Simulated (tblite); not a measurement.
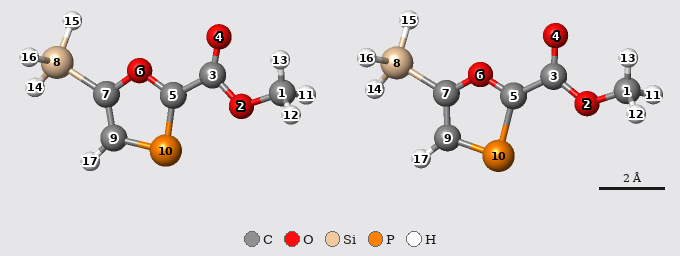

Two geometries of C$_{5}$H$_{7}$O$_{3}$PSi, drawn at one scale. One is the start of a relaxation, the other its converged end. A ball-and-stick model, seen at a tilt.

Theory: tblite 0.8.0, GFN2-xTB geometry optimisation, gas phase. 

Which geometry has the lower energy?

Answer. The left one is the relaxed one. The atom that moves furthest after the best rigid fit is H17 (0.31 Å). Largest moves by element: H 0.31 Å, P 0.30 Å, C 0.21 Å, O 0.20 Å, Si 0.02 Å. Some distances before and after: C5–P10 1.929 → 1.728 Å, C5–O6 1.265 → 1.344 Å, C3–O4 1.266 → 1.205 Å, O6–C7 1.279 → 1.334 Å. Bond angles that change, for instance: Si8–C7–C9 120.7° → 130.9°, O6–C5–P10 105.6° → 115.5°, O2–C3–C5 118.2° → 108.5°. Over 44 geometry steps the energy falls by 1.140 eV. The run took 0.46 s on 1 thread of AMD EPYC 7R43 64-Core Processor, with other jobs on the host.
